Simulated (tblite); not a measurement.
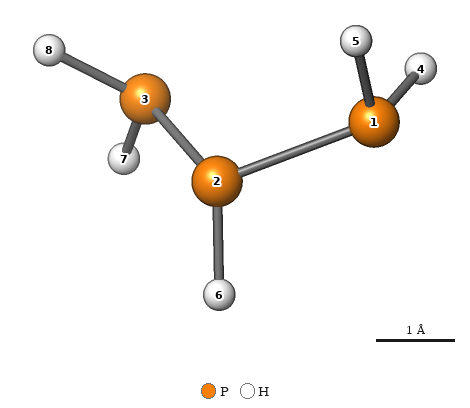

*The input geometry (ball-and-stick view, seen at a tilt; atoms are numbered from 1 in the order of the input).*

Bond lengths as drawn: H–P 1.45 to 1.48 Å and P–P 2.11 to 2.23 Å.

# Run report: P3H5, geometry relaxation

P3H5 (triphosphine), computed with GFN2-xTB geometry optimisation, gas phase (tblite 0.8.0).

**The input**
```
{"job": {"xc": "GFN2-xTB", "basis": "xTB", "kind": "relax"}, "charge": 0, "multiplicity": 1}
P      2.024200    -0.364500     0.072200
P     -0.038900    -0.095800     0.884700
P     -1.495600     0.382200    -0.559000
H      1.927800    -0.765400    -1.347000
H      2.627300     0.955200     0.061000
H     -0.402700    -1.214900     1.762500
H     -2.575200    -0.585400    -0.715300
H     -2.030800     1.726200    -0.257400
```

The first line tells a small driver script what to run in tblite; the rest is the geometry in Å.

Run as:
```bash
OMP_NUM_THREADS=1 python <driver script> task.json out
```

**Output**
```
step      E/eV     max force
  0    -273.03665    2.473
  1    -273.33746    1.936
  2    -274.23400    1.769
  3    -274.38489    1.502
  4    -274.57266    1.087
  5    -274.64650    0.770
  6    -274.71565    0.755
  7    -274.75176    0.510
  8    -274.77930    0.530
  9    -274.80110    0.600
 10    -274.86625    0.631
 11    -274.89171    0.437
 12    -274.89950    0.255
 13    -274.90539    0.229
 14    -274.91142    0.313
 15    -274.92103    0.371
 16    -274.92828    0.293
 17    -274.93196    0.146
 18    -274.93321    0.081
 19    -274.93399    0.087
 20    -274.93544    0.132
 21    -274.93739    0.149
 22    -274.93921    0.111
 23    -274.94021    0.087
 24    -274.94100    0.095
 25    -274.94218    0.143
 26    -274.94419    0.187
 27    -274.94708    0.197
 28    -274.94990    0.145
 29    -274.95183    0.100
 30    -274.95294    0.109
 31    -274.95455    0.145
 32    -274.95885    0.191
 33    -274.96671    0.478
 34    -274.97832    0.278
 35    -274.98043    0.759
 36    -274.98800    0.278
 37    -274.99567    0.211
 38    -275.00098    0.362
 39    -275.00832    0.395
 40    -275.01638    0.246
 41    -275.02471    0.247
 42    -275.02738    0.350
 43    -275.03166    0.171
 44    -275.03378    0.160
 45    -275.03928    0.188
 46    -275.04153    0.204
 47    -275.04403    0.155
 48    -275.04500    0.048
 49    -275.04524    0.050
 50    -275.04539    0.042
 51    -275.04554    0.029
 52    -275.04561    0.032
 53    -275.04569    0.031
 54    -275.04575    0.022
 55    -275.04580    0.014
 56    -275.04582    0.013
 57    -275.04584    0.014
 58    -275.04588    0.018
 59    -275.04595    0.028
 60    -275.04607    0.032
 61    -275.04619    0.025
 62    -275.04626    0.020
 63    -275.04629    0.017
 64    -275.04632    0.019
 65    -275.04638    0.028
 66    -275.04651    0.039
 67    -275.04673    0.041
 68    -275.04692    0.040
 69    -275.04705    0.033
 70    -275.04712    0.029
 71    -275.04717    0.030
 72    -275.04728    0.023
 73    -275.04753    0.039
 74    -275.04814    0.094
 75    -275.04999    0.135
 76    -275.05623    0.304
 77    -275.01202    1.155
 78    -275.06754    0.152
 79    -275.06874    0.459
 80    -275.07534    0.189
 81    -275.07732    0.154
 82    -275.07928    0.167
 83    -275.08095    0.120
 84    -275.08502    0.209
 85    -275.09041    0.255
 86    -275.09224    0.394
 87    -275.09690    0.172
 88    -275.10002    0.159
 89    -275.10352    0.124
 90    -275.10410    0.148
 91    -275.10497    0.060
 92    -275.10522    0.096
 93    -275.10580    0.036
 94    -275.10611    0.020
 95    -275.10643    0.027
 96    -275.10650    0.025
 97    -275.10656    0.015
 98    -275.10659    0.010
 99    -275.10661    0.009
100    -275.10663    0.005
101    -275.10663    0.006
102    -275.10664    0.007
103    -275.10664    0.006
104    -275.10664    0.004
```

**Trajectory as extended XYZ (Å, eV, eV/Å), 12 frames, from step=0 to step=104**
```
8
Properties=species:S:1:pos:R:3:forces:R:3 step=0 energy=-273.03665
P     2.0242   -0.3645    0.0722   -0.0250  -1.4110   0.0150
P    -0.0389   -0.0958    0.8847    0.3900   0.9620   1.6940
P    -1.4956    0.3822   -0.5590   -0.1260   0.1280  -2.4660
H     1.9278   -0.7654   -1.3470   -0.1000   1.0130   0.9990
H     2.6273    0.9552    0.0610   -1.1300  -0.5290  -0.5090
H    -0.4027   -1.2149    1.7625    0.5190   0.4560  -1.3110
H    -2.5752   -0.5854   -0.7153    0.4730   0.9790   0.9340
H    -2.0308    1.7262   -0.2574    0.0000  -1.5970   0.6440
8
Properties=species:S:1:pos:R:3:forces:R:3 step=9 energy=-274.80110
P     1.9387   -0.5133    0.1786    0.1560   0.3030   0.3720
P    -0.0024    0.1300    0.9203    0.1590   0.3220   0.0760
P    -1.3376    0.3644   -0.7943   -0.0530   0.2190  -0.1570
H     1.7824   -0.6055   -1.1793   -0.3710  -0.1070  -0.4590
H     2.3906    0.8004    0.0207    0.0220  -0.1130   0.1600
H    -0.3152   -1.1201    1.4017   -0.2360  -0.3470  -0.0890
H    -2.4203   -0.4386   -0.4767    0.1220  -0.3900   0.2290
H    -1.9999    1.4203   -0.1693    0.2000   0.1130  -0.1320
8
Properties=species:S:1:pos:R:3:forces:R:3 step=18 energy=-274.93321
P     1.9262   -0.4910    0.1915   -0.0210   0.0400  -0.0080
P    -0.0050    0.1450    0.9602    0.0090   0.0230   0.0650
P    -1.2853    0.3648   -0.8025    0.0360  -0.0350   0.0440
H     1.5920   -0.5706   -1.1560   -0.0380  -0.0030  -0.0720
H     2.4096    0.8074    0.0381   -0.0320  -0.0150   0.0470
H    -0.4065   -1.1564    1.2515    0.0500  -0.0260   0.0030
H    -2.2445   -0.5223   -0.3231   -0.0460   0.0370  -0.0160
H    -1.9503    1.4608   -0.2578    0.0420  -0.0200  -0.0630
8
Properties=species:S:1:pos:R:3:forces:R:3 step=28 energy=-274.94990
P     1.9090   -0.4865    0.1637    0.0410   0.0890   0.0130
P    -0.0028    0.1068    1.0039   -0.0810  -0.0580   0.0440
P    -1.2456    0.2998   -0.7870   -0.1280  -0.0630   0.0260
H     1.5089   -0.4946   -1.1697    0.0370  -0.0080  -0.0720
H     2.3714    0.8255    0.0666    0.0100  -0.0350   0.0160
H    -0.3560   -1.2153    1.2892   -0.0290   0.0680  -0.0460
H    -2.2926   -0.4830   -0.2949    0.0550   0.1070   0.0170
H    -1.8561    1.4849   -0.3701    0.0940  -0.1000   0.0030
8
Properties=species:S:1:pos:R:3:forces:R:3 step=37 energy=-274.99567
P     1.8614   -0.4132    0.1028    0.0940  -0.0120   0.0010
P    -0.0697   -0.0218    1.0324    0.1400  -0.0130   0.0030
P    -1.2714    0.0303   -0.7702   -0.1690   0.0520   0.1160
H     1.4400   -0.2718   -1.2241    0.0430  -0.0070   0.0370
H     2.3069    0.9105    0.1410   -0.1060  -0.0520   0.0860
H    -0.3224   -1.3611    1.3438    0.0590   0.0090  -0.0980
H    -2.4647   -0.2412   -0.1065   -0.0200   0.0370   0.0230
H    -1.4438    1.4060   -0.6175   -0.0410  -0.0150  -0.1680
8
Properties=species:S:1:pos:R:3:forces:R:3 step=47 energy=-275.04403
P     1.8728   -0.3848    0.0746   -0.1280   0.0790  -0.0380
P    -0.0683   -0.1035    1.0275    0.0630  -0.0460  -0.0110
P    -1.3793   -0.1179   -0.6978   -0.0720   0.1100   0.0010
H     1.4541   -0.1434   -1.2416    0.0270  -0.0140   0.0740
H     2.2250    0.9526    0.2559    0.0270  -0.0340  -0.0040
H    -0.2602   -1.4612    1.2888    0.0190  -0.0060   0.0230
H    -2.5341    0.0309    0.0704    0.0510  -0.0340  -0.0140
H    -1.2737    1.2649   -0.8760    0.0130  -0.0560  -0.0310
8
Properties=species:S:1:pos:R:3:forces:R:3 step=56 energy=-275.04582
P     1.8614   -0.3799    0.0729    0.0020   0.0000  -0.0060
P    -0.0728   -0.1106    1.0272    0.0080   0.0010  -0.0030
P    -1.3904   -0.1208   -0.6960    0.0010   0.0010  -0.0010
H     1.4530   -0.1304   -1.2397   -0.0110   0.0070   0.0020
H     2.2274    0.9506    0.2625    0.0120   0.0010   0.0060
H    -0.2474   -1.4706    1.2898   -0.0070   0.0010   0.0040
H    -2.5326    0.0446    0.0817   -0.0040   0.0010  -0.0050
H    -1.2625    1.2548   -0.8966   -0.0010  -0.0120   0.0030
8
Properties=species:S:1:pos:R:3:forces:R:3 step=66 energy=-275.04651
P     1.8536   -0.3799    0.0541   -0.0370  -0.0120  -0.0010
P    -0.0732   -0.1152    1.0295    0.0300   0.0120  -0.0030
P    -1.3985   -0.1425   -0.6873    0.0070  -0.0260  -0.0170
H     1.4279   -0.0800   -1.2428    0.0130   0.0110   0.0030
H     2.2414    0.9372    0.2868    0.0070   0.0060  -0.0010
H    -0.2373   -1.4739    1.3026   -0.0130  -0.0040   0.0060
H    -2.5371    0.0690    0.0836   -0.0050  -0.0020   0.0100
H    -1.2406    1.2229   -0.9248   -0.0020   0.0150   0.0030
8
Properties=species:S:1:pos:R:3:forces:R:3 step=75 energy=-275.04999
P     1.7972   -0.4184   -0.0479    0.0280   0.0960   0.0260
P    -0.0683   -0.0684    1.0126    0.0320   0.0060  -0.0110
P    -1.3969   -0.2068   -0.6938   -0.0870   0.0890   0.0510
H     1.3644    0.1568   -1.2490    0.0640   0.0030   0.0310
H     2.3604    0.7852    0.3850   -0.0110  -0.0930  -0.0340
H    -0.2345   -1.3989    1.4040   -0.0120   0.0010  -0.0270
H    -2.5368    0.0325    0.0711    0.0050  -0.0300  -0.0170
H    -1.2492    1.1554   -0.9803   -0.0200  -0.0730  -0.0200
8
Properties=species:S:1:pos:R:3:forces:R:3 step=85 energy=-275.09041
P     1.7213   -0.4916   -0.2260    0.0820   0.0990   0.0520
P    -0.0461    0.1602    0.8505    0.0080  -0.2280   0.1130
P    -1.5216   -0.2941   -0.6647   -0.1070   0.0320  -0.0580
H     1.6529    0.5342   -1.1685   -0.0130   0.0420  -0.0070
H     2.5741    0.2567    0.5925   -0.0420  -0.0980  -0.0760
H    -0.2123   -1.0950    1.4654    0.0110   0.1820   0.0240
H    -2.5861   -0.0469    0.2052    0.0630   0.0000  -0.0440
H    -1.5460    1.0143   -1.1526   -0.0020  -0.0300  -0.0050
8
Properties=species:S:1:pos:R:3:forces:R:3 step=94 energy=-275.10611
P     1.6678   -0.4429   -0.3349   -0.0100  -0.0040  -0.0100
P    -0.0543    0.1950    0.8177    0.0000  -0.0180   0.0090
P    -1.5762   -0.3771   -0.6177    0.0130   0.0050   0.0110
H     1.7203    0.7479   -1.0615    0.0110   0.0010   0.0070
H     2.5687    0.0318    0.6149    0.0040   0.0100  -0.0030
H    -0.1411   -1.0087    1.5251    0.0010   0.0040  -0.0020
H    -2.6096    0.0318    0.2211   -0.0120   0.0070  -0.0040
H    -1.5394    0.8597   -1.2629   -0.0070  -0.0040  -0.0090
8
Properties=species:S:1:pos:R:3:forces:R:3 step=104 energy=-275.10664
P     1.6574   -0.4263   -0.3490    0.0000  -0.0030  -0.0020
P    -0.0579    0.1850    0.8285    0.0010   0.0030   0.0020
P    -1.5871   -0.3944   -0.5955   -0.0020   0.0010  -0.0010
H     1.7125    0.7834   -1.0430    0.0000   0.0010   0.0000
H     2.5635    0.0228    0.6084    0.0000   0.0010   0.0010
H    -0.1233   -1.0239    1.5287    0.0010  -0.0020   0.0010
H    -2.6179    0.0773    0.2136   -0.0010  -0.0010   0.0000
H    -1.5108    0.8138   -1.2901    0.0000   0.0000   0.0000
```

**Key numbers**

| quantity | value |
| --- | --- |
| outcome | converged |
| total energy | −275.1066 eV |
| hardware | 1 CPU thread, shared host |
| peak memory | 0.18 GiB |

Timing: the GFN2-xTB geometry optimisation behind this (8 atoms in its input) took 0.39 s of wall time on one thread of Intel Xeon Platinum 8488C. The machine was shared with other jobs, which can slow a run.
